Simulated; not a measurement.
# Transmission: linear Tl chain; HH set into the chain

The transmission of a linear Tl chain; HH set into the chain, at zero bias (PBEsol). The grey steps count the channels that the perfect lead has open at each energy, the most that could pass. Spin–orbit coupling is left out, which changes the bands of Tl strongly. Both spins are treated alike.

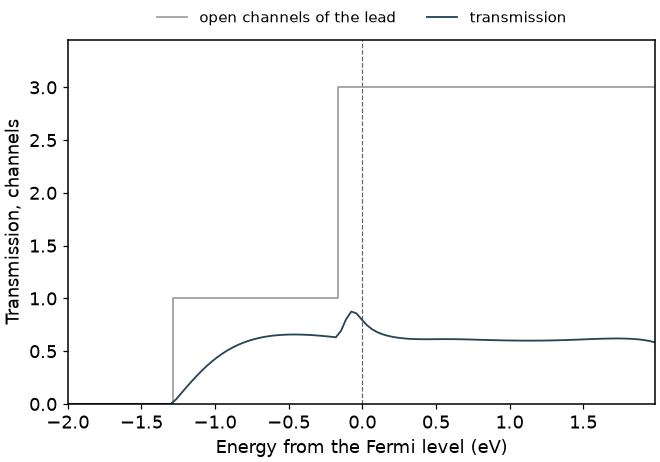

At the Fermi level the lead offers three channels for each spin, of which 0.800 gets through. That makes a conductance of 0.800 G₀ (G₀ = 2e²/h). The leads are straight, evenly spaced chains, which a free chain of such atoms needn't be.

Values given without a source come from calculations.

Cost of the run (SCF, transmission and DOS, PBEsol, Tl6H, 14 atoms, k-mesh 1×1×4, cutoff 420 eV): 41 s of wall time on 4 threads of Arm Neoverse V1, shared host.
